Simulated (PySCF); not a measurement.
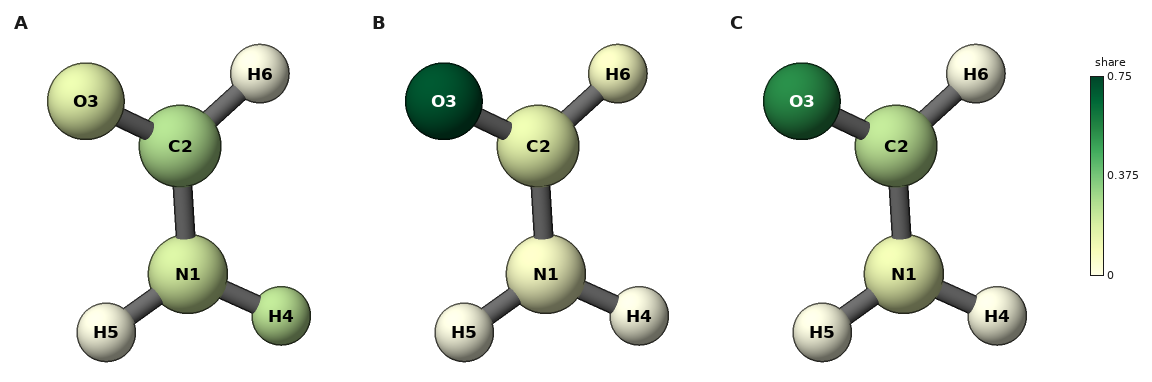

Each panel colours the atoms by their Löwdin share in one orbital (up to four of the largest shares; other atoms are shown as zero). Geometry: a distorted geometry made from a computed GFN2-xTB structure, not a minimum. Level of theory: B3LYP/def2-SVPD (PySCF 2.14.0).

**The panels show the HOMO−2, HOMO, LUMO, in some order. Which is which?**

A: LUMO, 0.10 eV; C2 0.27, H4 0.25, N1 0.20, O3 0.15
B: HOMO, −7.29 eV; O3 0.70, C2 0.14, H6 0.07, N1 0.07
C: HOMO−2, −11.41 eV; O3 0.54, C2 0.24, N1 0.12

The TDDFT B3LYP/def2-SVPD run behind this (6 atoms in its input) needed 2.7 s of wall time on one thread (processor not recorded).
